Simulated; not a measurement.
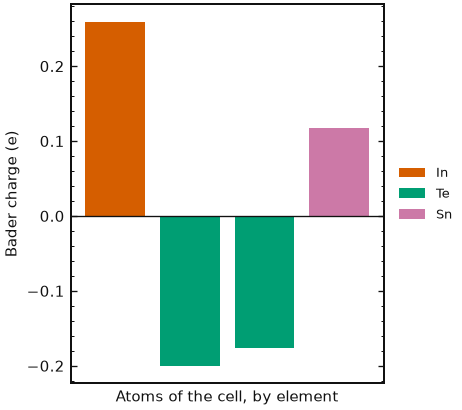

Bader charges of the atoms (positive: electrons lost).

System: InSnTe₂, space group P4/mmm (No. 123), 4 atoms in the cell.

Method: DFT PBE, scalar-relativistic, plane waves, PAW, no spin polarisation, 10×10×8 k mesh, 420 eV cutoff.

Question: What are the charges by element?

Answer: The Bader charges are In +0.26 e, Sn +0.12 e and Te −0.19 e. Summed over the cell, In gives up most (0.3 e) and Te takes most (0.4 e).

The structure is an invented one, so it need not be a known or stable phase.

Cost: the PBE single point behind this (4 atoms in its input) needed 42 s (wall time) on one thread of AMD EPYC 9R45 (Zen 5), with a peak memory of 0.87 GiB. The host was shared, and the program was a development build.
